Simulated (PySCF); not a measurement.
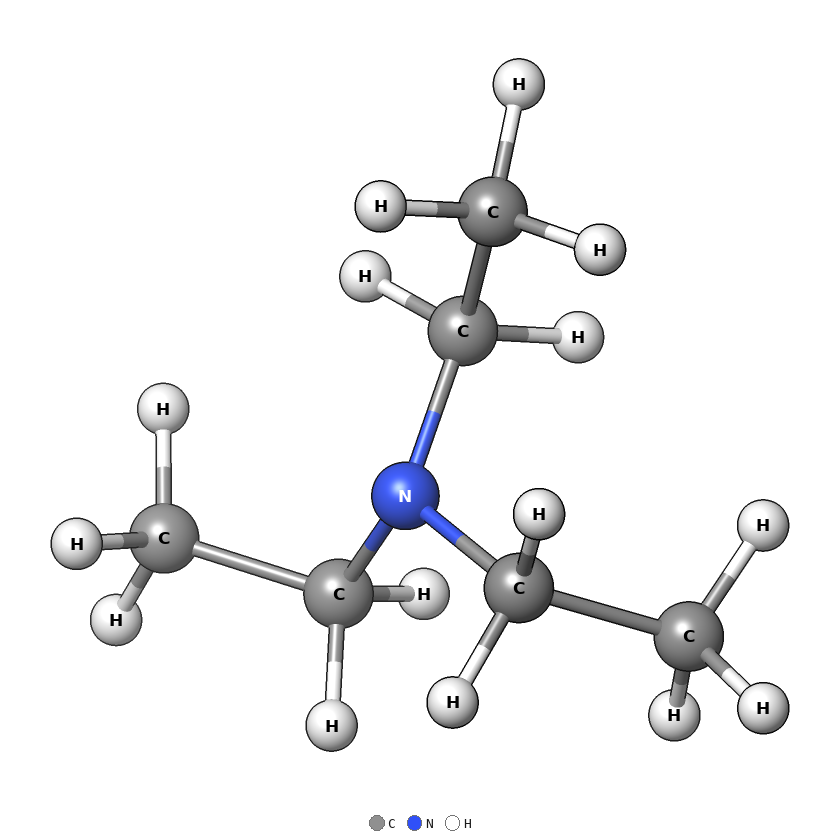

Computed geometry: PBE0-D3(BJ)/def2-SVP optimisation. No frequency run is at hand to confirm it as a minimum. Program: PySCF 2.14.0.

Tabulate HOMO energy (eV), dipole (D), HOMO–LUMO gap (eV) at these levels: B3LYP/pcJ-0; PBE0/aug-cc-pVDZ; PBE0/cc-pVDZ; PBE0/def2-SVP; PBE0/def2-TZVP; PBE0/pcSseg-0.

| level | HOMO energy (eV) | dipole (D) | HOMO–LUMO gap (eV) |
| --- | --- | --- | --- |
| B3LYP/pcJ-0 | −5.39 | 0.60 | 8.02 |
| PBE0/aug-cc-pVDZ | −5.85 | 0.48 | 5.80 |
| PBE0/cc-pVDZ | −5.71 | 0.40 | 7.50 |
| PBE0/def2-SVP | −5.75 | 0.48 | 7.46 |
| PBE0/def2-TZVP | −5.86 | 0.46 | 7.00 |
| PBE0/pcSseg-0 | −5.61 | 0.70 | 7.64 |

Cost: 6 timed runs behind this (inputs of 22 atoms) took 8 to 50 s of wall time each (median 22 s), on one thread of Arm Neoverse V2. The hosts were shared, so the times are rough.
